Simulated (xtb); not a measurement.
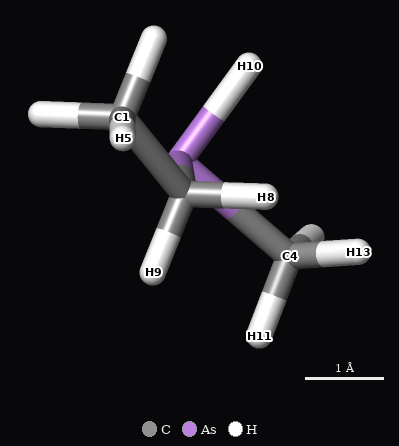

**Figure 1.** The input geometry (stick view, seen at a tilt; atoms are numbered from 1 in the order of the input).

Run report: C3H9As, energy and gradient calculation

- system: C3H9As, multiplicity 3, SMILES CC[AsH]C
- method: GFN1-xTB (xtb 6.7.1)

The geometry is that of the parent species in another charge or spin state. The geometry comes from this level: PBE0-D4/def2-TZVP.

Log
```
* xtb version 6.7.1
   ID    Z sym.   atoms
    1    6 C      1, 2, 4
    2   33 As     3
    3    1 H      5-13

           -------------------------------------------------
          |                Calculation Setup                |
           -------------------------------------------------

          program call               : xtb input.xyz -c 0 -u 2 --gfn 1 --json --grad
          coordinate file            : input.xyz
          omp threads                :                     1

           -------------------------------------------------
          |                 G F N 1 - x T B                 |
           -------------------------------------------------

      * Hamiltonian:
        H0-scaling (s, p, d)           1.850000    2.250000    2.000000
        zeta-weighting                 0.000000
      * Dispersion:
        s8                             2.400000
        a1                             0.630000
        a2                             5.000000
        s9                             0.000000
      * Repulsion:
        kExp                           1.500000
        rExp                           1.000000
      * Coulomb:
        alpha                          2.000000
        third order                    atomic
        anisotropic                    false
      * Halogen bond correction:
        rad-scale                      1.300000
        damping                        0.440000

          ...................................................
          :                      SETUP                      :
          :.................................................:
          :  # basis functions                  40          :
          :  # atomic orbitals                  39          :
          :  # shells                           27          :
          :  # electrons                        26          :
          :  # halogen bonds                     0          :
          :  max. iterations                   250          :
          :  Hamiltonian                  GFN1-xTB          :
          :  restarted?                      false          :
          :  GBSA solvation                  false          :
          :  PC potential                    false          :
          :  electronic temp.          300.0000000     K    :
          :  accuracy                    1.0000000          :
          :  -> integral cutoff          0.2500000E+02      :
          :  -> integral neglect         0.1000000E-07      :
          :  -> SCF convergence          0.1000000E-05 Eh   :
          :  -> wf. convergence          0.2000000E-04 e    :
          :  Broyden damping             0.4000000          :
          :  net charge                          0          :
          :  unpaired electrons                  2          :
          ...................................................

 iter      E             dE          RMSdq      gap      omega  full diag
   1    -13.3486878 -0.133487E+02  0.701E+00    0.12       0.0  T
   2    -12.9815668  0.367121E+00  0.504E+00    0.71       1.0  T
   3    -11.5719353  0.140963E+01  0.640E+00    0.39       1.0  T
   4    -13.3383456 -0.176641E+01  0.190E+00    0.23       1.0  T
   5    -13.4777236 -0.139378E+00  0.712E-01    0.17       1.0  T
   6    -13.4885281 -0.108045E-01  0.315E-01    0.14       1.0  T
   7    -13.4859627  0.256539E-02  0.320E-01    0.12       1.0  T
   8    -13.4889030 -0.294027E-02  0.919E-02    0.14       1.0  T
   9    -13.4892025 -0.299562E-03  0.328E-02    0.15       1.0  T
  10    -13.4892193 -0.167833E-04  0.487E-03    0.15       5.7  T
  11    -13.4892195 -0.247291E-06  0.244E-03    0.15      11.4  T
  12    -13.4892197 -0.129978E-06  0.717E-04    0.15      38.7  T
  13    -13.4892197 -0.815245E-08  0.157E-04    0.15     176.8  T
  14    -13.4892197 -0.644521E-09  0.690E-05    0.15     401.9  T

   *** convergence criteria satisfied after 14 iterations ***

         #    Occupation            Energy/Eh            Energy/eV
      -------------------------------------------------------------
         1        2.0000           -0.7245683             -19.7165
       ...           ...                  ...                  ...
         8        2.0000           -0.5187567             -14.1161
         9        2.0000           -0.4983583             -13.5610
        10        2.0000           -0.4837313             -13.1630
        11        2.0000           -0.4604612             -12.5298
        12        2.0000           -0.4447720             -12.1029
        13        1.0000           -0.4071370             -11.0788
        14        0.9489           -0.1923138              -5.2331 (HOMO)
        15        0.0511           -0.1867631              -5.0821 (LUMO)
        16                         -0.1237806              -3.3682
        17                         -0.1155636              -3.1446
        18                         -0.1049045              -2.8546
        19                         -0.0985908              -2.6828
       ...                                ...                  ...
        39                          0.8593658              23.3845
      -------------------------------------------------------------
                  HL-Gap            0.0055507 Eh            0.1510 eV
             Fermi-level           -0.3077465 Eh           -8.3742 eV

 transition dipole moment (au) for excitation:          13          14
     X       Y       Z
   0.7914   0.1783   0.4331  total (au/Debye):    0.920   2.337
 dE (eV)             :    5.846
 oscillator strength :  0.17128E+00

 SCC (total)                   0 d,  0 h,  0 min,  0.019 sec
 SCC setup                      ...        0 min,  0.000 sec (  0.524%)
 Dispersion                     ...        0 min,  0.000 sec (  0.313%)
 classical contributions        ...        0 min,  0.000 sec (  0.117%)
 integral evaluation            ...        0 min,  0.003 sec ( 16.902%)
 iterations                     ...        0 min,  0.005 sec ( 28.153%)
 molecular gradient             ...        0 min,  0.007 sec ( 34.308%)
 printout                       ...        0 min,  0.004 sec ( 19.617%)

         :::::::::::::::::::::::::::::::::::::::::::::::::::::
         ::                     SUMMARY                     ::
         :::::::::::::::::::::::::::::::::::::::::::::::::::::
         :: total energy             -13.335137674997 Eh    ::
         :: gradient norm              0.072451293273 Eh/a0 ::
         :: HOMO-LUMO gap              0.151041537918 eV    ::
         ::.................................................::
         :: SCC energy               -13.489219684153 Eh    ::
         :: -> electrostatic           0.002743587083 Eh    ::
         :: repulsion energy           0.158291930783 Eh    ::
         :: dispersion energy         -0.004209921628 Eh    ::
         :: halogen bond corr.         0.000000000000 Eh    ::
         :: add. restraining           0.000000000000 Eh    ::
         :: total charge               0.000000000000 e     ::
         :::::::::::::::::::::::::::::::::::::::::::::::::::::

           -------------------------------------------------
          |                Property Printout                |
           -------------------------------------------------

    * Orbital Energies and Occupations

         #    Occupation            Energy/Eh            Energy/eV
      -------------------------------------------------------------
         1        2.0000           -0.7245683             -19.7165
         2        2.0000           -0.6417165             -17.4620
         3        2.0000           -0.6156339             -16.7523
         4        2.0000           -0.6012054             -16.3596
         5        2.0000           -0.5466984             -14.8764
         6        2.0000           -0.5276462             -14.3580
         7        2.0000           -0.5192833             -14.1304
         8        2.0000           -0.5187567             -14.1161
         9        2.0000           -0.4983583             -13.5610
        10        2.0000           -0.4837313             -13.1630
        11        2.0000           -0.4604612             -12.5298
        12        2.0000           -0.4447720             -12.1029
        13        1.0000           -0.4071370             -11.0788
        14        0.9489           -0.1923138              -5.2331 (HOMO)
        15        0.0511           -0.1867631              -5.0821 (LUMO)
        16                         -0.1237806              -3.3682
        17                         -0.1155636              -3.1446
        18                         -0.1049045              -2.8546
        19                         -0.0985908              -2.6828
        20                         -0.0951755              -2.5899
        21                         -0.0681421              -1.8542
        22                         -0.0597082              -1.6247
        23                         -0.0515362              -1.4024
        24                         -0.0381064              -1.0369
        25                          0.0314380               0.8555
       ...                                ...                  ...
        39                          0.8593658              23.3845
      -------------------------------------------------------------
                  HL-Gap            0.0055507 Eh            0.1510 eV
             Fermi-level           -0.3077465 Eh           -8.3742 eV

  Mulliken/CM5 charges         n(s)   n(p)   n(d)
     1C    -0.07952 -0.22787   1.012  3.067  0.000
     2C    -0.05256 -0.15100   1.081  2.972  0.000
     3As    0.08339 -0.01760   1.788  2.693  0.435
     4C    -0.10993 -0.24669   1.049  3.061  0.000
     5H     0.02913  0.07998   0.971  0.000  0.000
     6H     0.02316  0.07499   0.977  0.000  0.000
     7H     0.02398  0.07597   0.976  0.000  0.000
     8H     0.03533  0.09122   0.965  0.000  0.000
     9H     0.00088  0.05695   0.999  0.000  0.000
    10H    -0.03583  0.02447   1.036  0.000  0.000
    11H     0.01081  0.06349   0.989  0.000  0.000
    12H     0.03171  0.08416   0.968  0.000  0.000
    13H     0.03945  0.09192   0.961  0.000  0.000

Wiberg/Mayer (AO) data.
largest (>0.10) Wiberg bond orders for each atom

 ---------------------------------------------------------------------------
     #   Z sym  total        # sym  WBO       # sym  WBO       # sym  WBO
 ---------------------------------------------------------------------------
     1   6 C    3.995 --     2 C    1.041     6 H    0.988     7 H    0.988
                             5 H    0.971
     2   6 C    3.929 --     1 C    1.041     9 H    0.979     8 H    0.953
                             3 As   0.821
     3  33 As   2.811 --     4 C    0.907    10 H    0.864     2 C    0.821
     4   6 C    3.957 --    12 H    0.986    11 H    0.982    13 H    0.959
                             3 As   0.907
     5   1 H    1.013 --     1 C    0.971
     6   1 H    1.006 --     1 C    0.988
     7   1 H    1.006 --     1 C    0.988
     8   1 H    1.018 --     2 C    0.953
     9   1 H    1.071 --     2 C    0.979
    10   1 H    0.986 --     3 As   0.864
    11   1 H    1.059 --     4 C    0.982
    12   1 H    1.001 --     4 C    0.986
    13   1 H    1.017 --     4 C    0.959
 ---------------------------------------------------------------------------

Topologies differ in total number of bonds
Writing topology from bond orders to xtbtopo.mol

 dipole moment from electron density (au)
     X       Y       Z
  -0.6113   0.0030   0.4134  total (Debye):    1.876

           -------------------------------------------------
          | TOTAL ENERGY              -13.335137674997 Eh   |
          | GRADIENT NORM               0.072451293273 Eh/α |
          | HOMO-LUMO GAP               0.151041537918 eV   |
           -------------------------------------------------

------------------------------------------------------------------------
------------------------------------------------------------------------
 total:
 *  cpu-time:     0 d,  0 h,  0 min,  0.027 sec
 * ratio c/w:     1.000 speedup
 SCF:
 *  cpu-time:     0 d,  0 h,  0 min,  0.019 sec
 * ratio c/w:     1.000 speedup
```

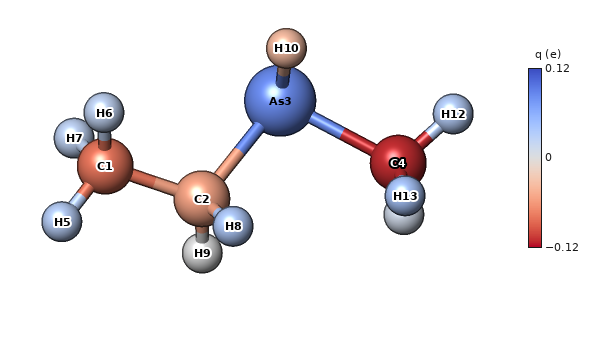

**Figure 2.** Mulliken charges, as the colour of each atom (ball-and-stick view, seen at a tilt; atoms are numbered from 1 in the order of the input). By element: C −0.11 to −0.05, As +0.08 and H −0.04 to +0.04 e.

This output came from the following input.

Input file (input.xyz)
```
13

C     -0.45000000     2.02830000    -0.28750000
C     -0.59480000     0.51890000    -0.21720000
As     1.15320000    -0.39780000    -0.31610000
C      0.54140000    -2.19690000     0.19620000
H     -1.42580000     2.52150000    -0.27810000
H      0.12090000     2.41310000     0.56170000
H      0.06820000     2.33780000    -1.19880000
H     -1.10770000     0.21040000     0.69640000
H     -1.18090000     0.14700000    -1.06240000
H      1.59700000     0.01090000     1.08760000
H      0.01540000    -2.63900000    -0.65110000
H      1.40710000    -2.81910000     0.42460000
H     -0.12340000    -2.16980000     1.05950000
```

Launch command:
```bash
xtb input.xyz -c 0 -u 2 --gfn 1 --json --grad > xtb.out
```

Results in brief

- outcome: converged
- electrons treated: 26
- total energy: −13.335138 hartree
- dispersion energy: −0.004210 hartree
- basis functions: 40
- largest force: 2.318 eV/Å
- dipole moment: 1.88 D
- hardware: 1 thread of Intel Xeon @ 2.50GHz (Skylake/Cascade Lake), 96 GiB of memory available, shared host
- peak memory: 0.07 GiB
